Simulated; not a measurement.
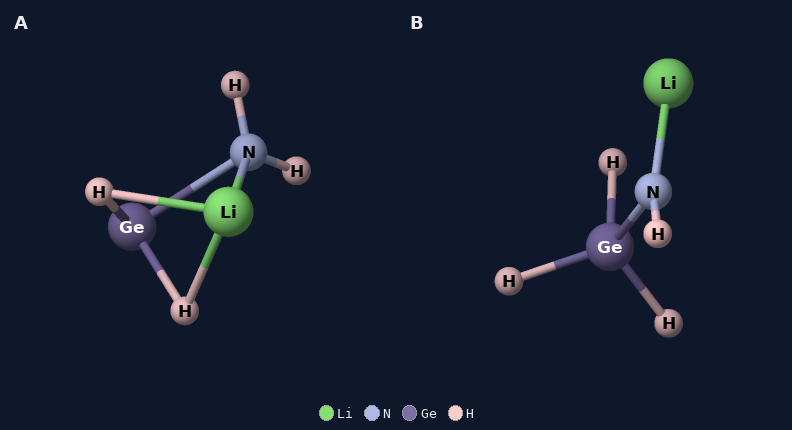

2 stationary structures of one formula. Geometries: PBE0-D4/def2-TZVP. Electronic energies: RHF-CCSD(T) (frozen core)/def2-TZVPP, without zero-point energy. No frequency run is at hand to confirm each as a minimum. Each is one conformer, not always the lowest.

### Rank them by energy, lowest first.

A is lowest (Cs); B lies 14.4 kcal/mol above it (Cs).

Timing: of two timed runs behind this (CCSD(T)/def2-TZVPP; inputs of 7 atoms), the shorter took 30 s of wall time and the longer 31 s, on 2 threads of Arm Neoverse V1. The hosts were shared with other jobs. The program was a development build.
